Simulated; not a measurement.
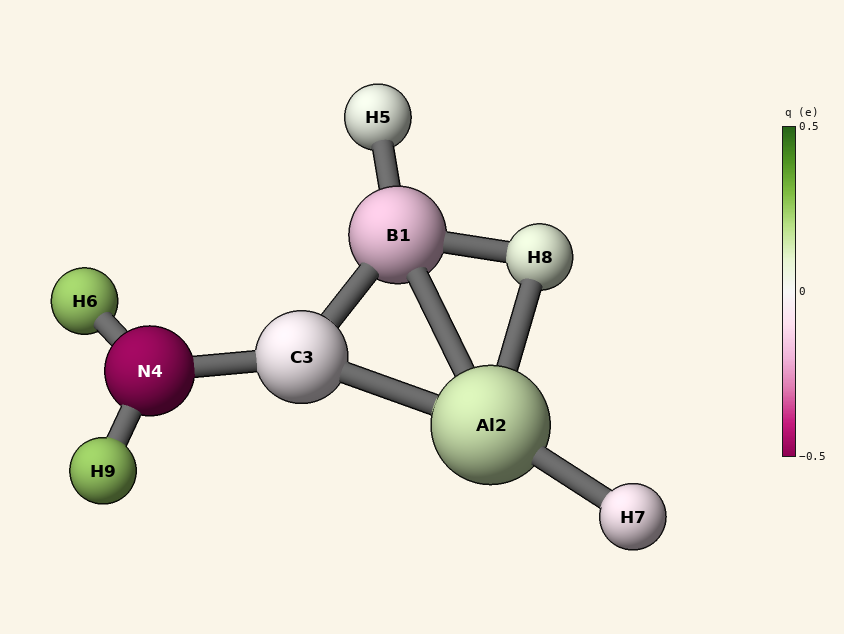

Atoms are coloured by their Mulliken charges. The geometry was computed by an optimisation with PBE0-D4/def2-TZVP. No frequency run is at hand to confirm it as a minimum. Method: RKS PBE0-D4/def2-TZVP.

Give the Mulliken charges atom by atom.

```json
{"atom": "B1", "value (e)": "−0.15"}
{"atom": "Al2", "value (e)": "0.13"}
{"atom": "C3", "value (e)": "−0.03"}
{"atom": "N4", "value (e)": "−0.47"}
{"atom": "H5", "value (e)": "0.04"}
{"atom": "H6", "value (e)": "0.24"}
{"atom": "H7", "value (e)": "−0.06"}
{"atom": "H8", "value (e)": "0.07"}
{"atom": "H9", "value (e)": "0.24"}
```

Mulliken values depend strongly on the basis set and can even reverse the polarity of a bond.

Timing: the PBE0-D4/def2-TZVP run behind this (9 atoms in its input) took 52 s of wall time on 2 threads of AMD EPYC 9R45. The host was shared, and the program was a development build.
